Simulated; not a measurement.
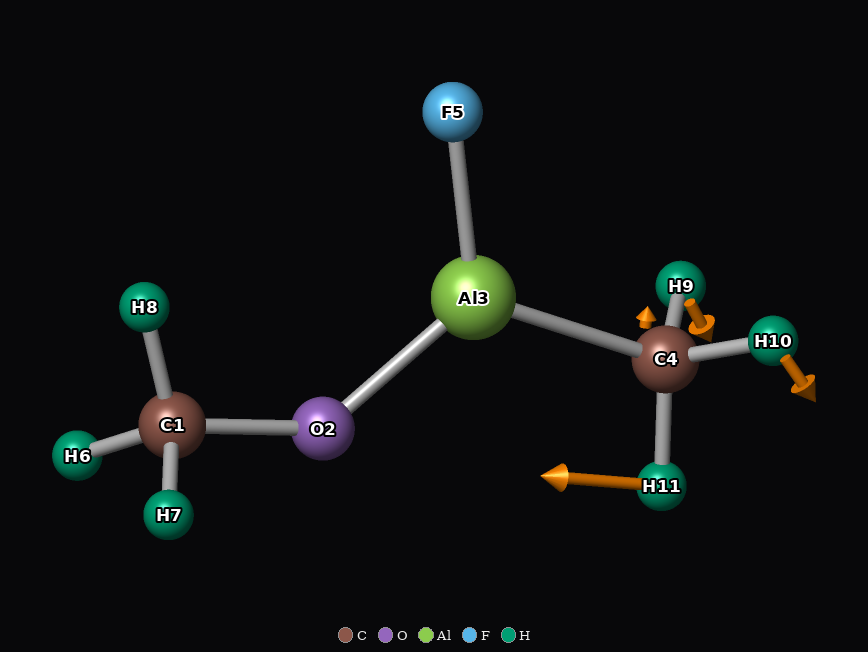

The arrows show one normal mode. Harmonic vibrations computed with RKS PBE0-D4/def2-TZVP at a stationary point of the same level.

Question: What kind of motion is it?

Answer: Mostly Al–C–H bending.

Question: At what wavenumber does it lie?

Answer: 689 cm⁻¹; it is mode 10 of 27 counted from the lowest.

The PBE0-D4/def2-TZVP vibrational analysis behind this (11 atoms in its input) took 1.7 min on 4 threads of Arm Neoverse V2. The host was shared, and the program was a development build.
